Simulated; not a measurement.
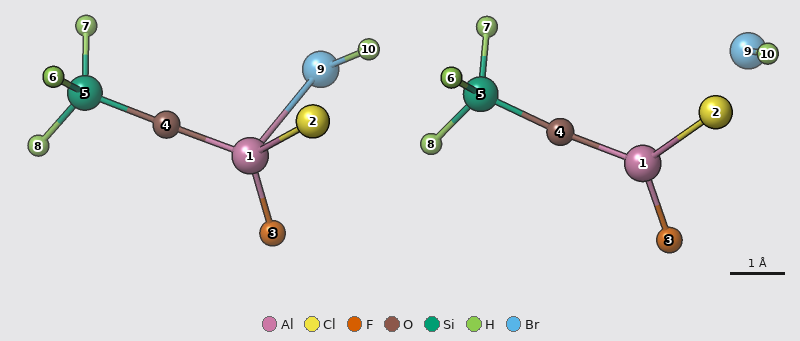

Two geometries of AlSiH4OBrClF, drawn at one scale. One is the start of a relaxation, the other its converged end. A ball-and-stick model, seen at a tilt.

Theory: RKS B3LYP/def2-SVP. Settings: no spin polarisation; force threshold 0.03 eV/Å; at most 50 steps.

Which of the two is the end point?

The left one is the relaxed one. The run was meant to prepare an end point of a later path (reaction) calculation, from a guessed geometry; whether the relaxed structure still is that end point isn't judged here. Over 8 accepted moves (9 points after the start) the energy falls by 5.77 kcal/mol. The largest force component goes from 1.2 to 0.019 eV/Å. The line search rejected the trial step at point 4 of the run, counted from 0. The atom that moves furthest after the best rigid fit is Br9 (0.68 Å). Largest moves by element: Br 0.68 Å, Cl 0.24 Å, Al 0.21 Å, O 0.18 Å, F 0.17 Å, H 0.17 Å. Some distances before and after: Al1–Br9 3.606 → 2.782 Å, Al1–Cl2 2.192 → 2.113 Å, Br9–H10 1.505 → 1.434 Å, Al1–O4 1.672 → 1.686 Å. New bonds form, among them: Al1–Br9 (3.61 → 2.78 Å). Among the angles between lasting bonds that change: Al1–O4–Si5 174.7° → 178.5°, F3–Al1–O4 122.1° → 119.2°. Cost: 36 s on 4 threads of Arm Neoverse V2, on a shared host, peak memory 0.38 GiB.

Limits of the set-up: the start holds two separate molecules, 2.6 Å apart at their closest, whose relative position is a soft coordinate and is computed without a dispersion correction.
